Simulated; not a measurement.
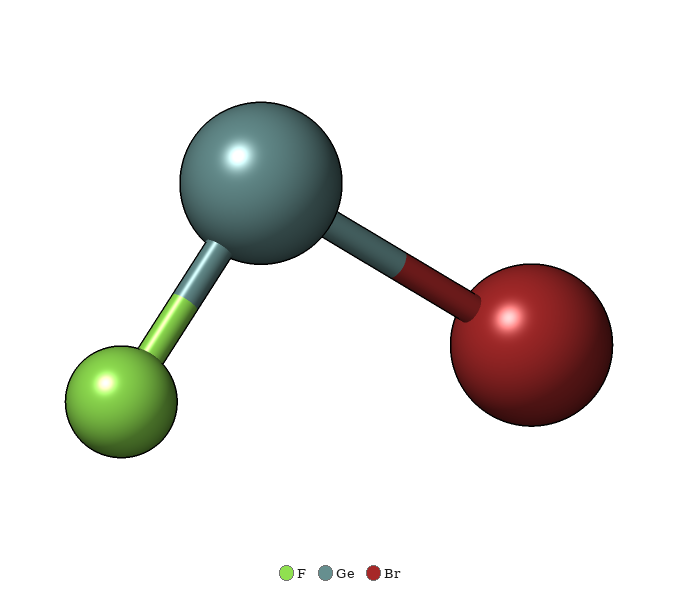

Starting geometry of the run.

Input file:

```yaml
crystal:
  periodic: [false, false, false]
  atoms:
    - {symbol: F, position_ang: [-0.740074, 1.253225, -0.277336]}
    - {symbol: Ge, position_ang: [-0.658657, -0.488357, -0.410040]}
    - {symbol: Br, position_ang: [1.387730, -0.829667, 0.674176]}
basis:
  gaussian: {orbitals: def2-SVP}
hamiltonian: {xc: {name: revPBE}, dispersion: d3bjatm}
md: {timestep: 1 fs, n_steps: 30, ensemble: nve, temperature: 1000, initial_velocities: maxwell_boltzmann, seed: 403}
```

Command:

```sh
dft run in.yaml --threads 4 --pin off --events-out ev --progress --plain --max-ram 10444MiB
```

Output (its end):

```
mean field -129254.58814276 eV, -4750.0185023398 hartree, gradient 3.2e-5 eV, S^2 0.000000; 1 other end points of the search recorded, 0 dependent functions left out
the calculation of the forces begins
reference -129254.58817494 eV, -4750.0185035224 hartree; 38, 38 occupied and 40, 40 virtual orbitals, 844 factors
md step    30: t =    30.00 fs  T =  1085.3 K  F+E_penalty+E_count = -129254.71821850 eV  E_kin = 0.140281 eV  conserved = -129254.57793704 eV  (28 SCF iters)
Total energy: -129254.71825068 eV, -4750.0232837179 hartree
Atom 0 at    -0.724271     1.294922    -0.264452 Å, force    -0.111183    -0.497990    -0.111469 eV/Å
Atom 1 at    -0.673206    -0.502019    -0.419385 Å, force    -0.007633     0.625430     0.059470 eV/Å
Atom 2 at     1.397197    -0.827162     0.679607 Å, force     0.118816    -0.127440     0.051999 eV/Å
Dipole moment:    -0.275456    -0.300848    -0.181231 e Å
```

Self-consistency was reached.

Timing: the calculation behind this (3 atoms in its input) took 15 s on 4 threads of Arm Neoverse V1. The host was shared, so the time is rough. The program was a development build.
